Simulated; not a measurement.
```sh
dft run in.yaml --threads 2 --pin off --events-out ev --progress --plain --max-ram 4352MiB
```

```yaml
crystal:
  periodic: [false, false, false]
  atoms:
    - {symbol: B, position_ang: [0.784813, -0.326006, 2.510782]}
    - {symbol: C, position_ang: [0.620656, -0.438123, 1.121045]}
    - {symbol: C, position_ang: [0.405789, 0.237370, -0.074157]}
    - {symbol: C, position_ang: [-0.705614, -0.020262, -0.812077]}
    - {symbol: H, position_ang: [1.192585, 0.856275, -0.505722]}
    - {symbol: H, position_ang: [-1.510197, -0.615349, -0.396143]}
    - {symbol: H, position_ang: [-0.788031, 0.306095, -1.843738]}
basis:
  gaussian: {orbitals: def2-TZVPP}
hamiltonian: {xc: pbe, dispersion: d4}
```

What structure does this define?

It has 7 atoms: 3 carbon, 3 hydrogen and 1 boron (C3H3B). As SMILES it reads `B#CC=C`. It has no ring. Among its groups: alkene. The point group is C1. Coordination: 1 C bent; 2 C trigonal planar.

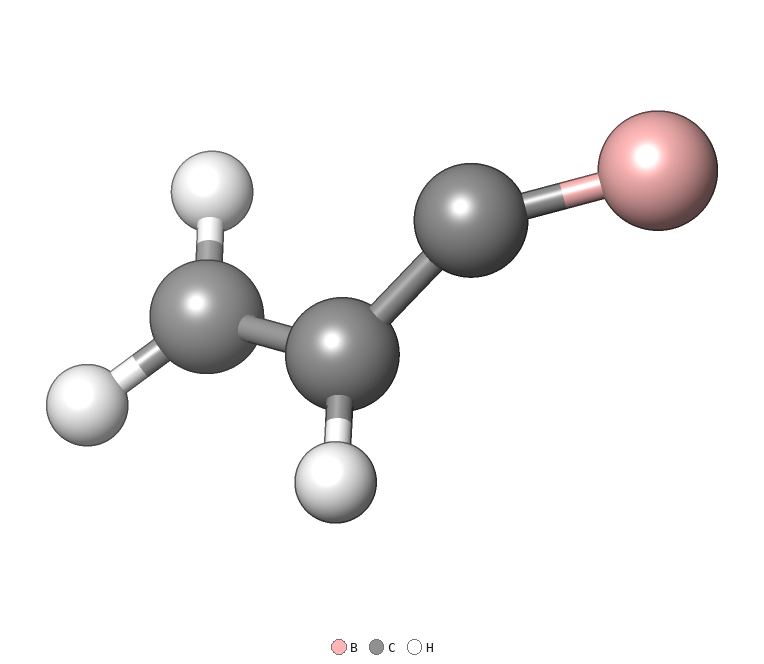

The PBE-D4/def2-TZVPP run behind this (7 atoms in its input) needed 3.7 s of wall time on 2 threads of Arm Neoverse V1. The host was shared with other jobs. The program was a development build.
